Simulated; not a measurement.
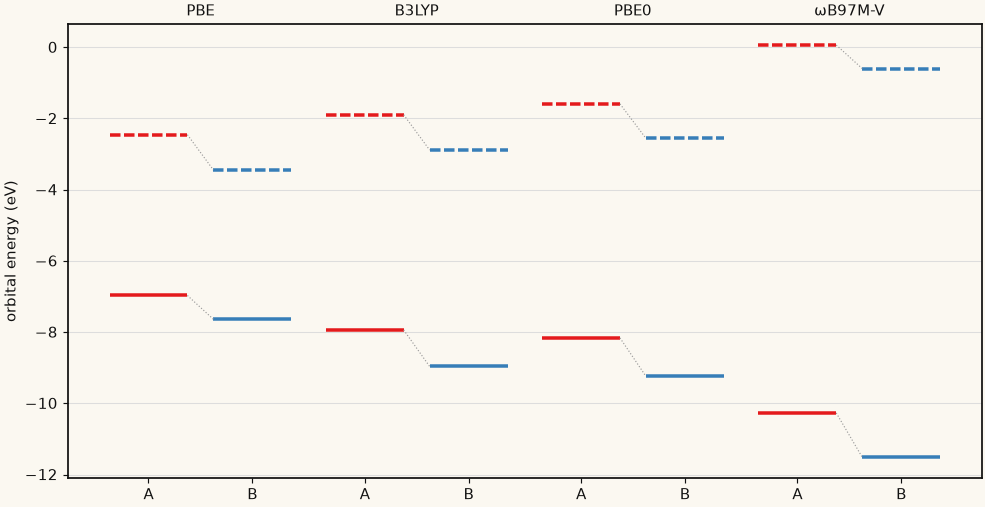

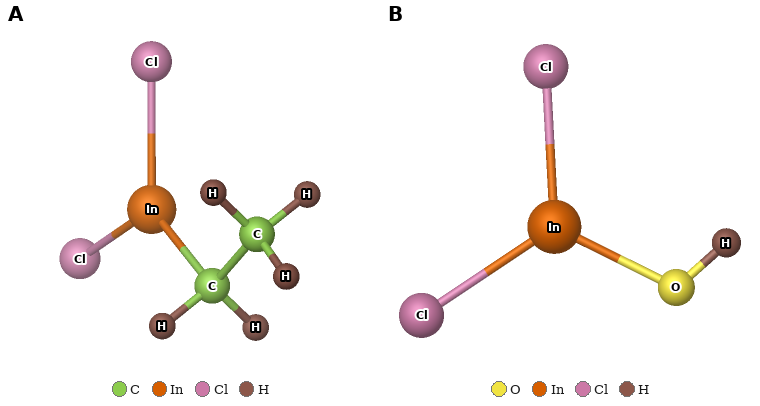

One change: A, C₂H₅Cl₂In (SMILES C[CH2][In]([Cl])[Cl]), becomes B, InHOCl₂ (SMILES [OH][In]([Cl])[Cl]). C₂H₅ on In is replaced by OH. HOMO (solid) and LUMO (dashed) computed in def2-TZVPP at PBE0-D4/def2-TZVP geometries, both minima by their frequencies, gas phase. Empty levels above zero depend strongly on the basis.

What does the change do to HOMO and LUMO?

PBE: the HOMO falls by 0.67 eV, the LUMO falls by 0.99 eV, and the separation goes from 4.51 to 4.19 eV. B3LYP: the HOMO falls by 1.02 eV, the LUMO falls by 0.99 eV, and the separation goes from 6.04 to 6.08 eV. PBE0: the HOMO falls by 1.08 eV, the LUMO falls by 0.97 eV, and the separation goes from 6.57 to 6.68 eV. ωB97M-V: the HOMO falls by 1.24 eV, the LUMO falls by 0.66 eV, and the separation goes from 10.33 to 10.92 eV.

Do the functionals agree on the effect?

They agree on the direction for both levels; the HOMO shift lies between −1.24 and −0.67 eV and the LUMO shift between −0.99 and −0.66 eV, while the separations themselves differ by up to 6.7 eV between functionals.

Caveats: core potentials past krypton; spin-orbit coupling is left out, and with In it can shift these values; one conformer of each flexible molecule.
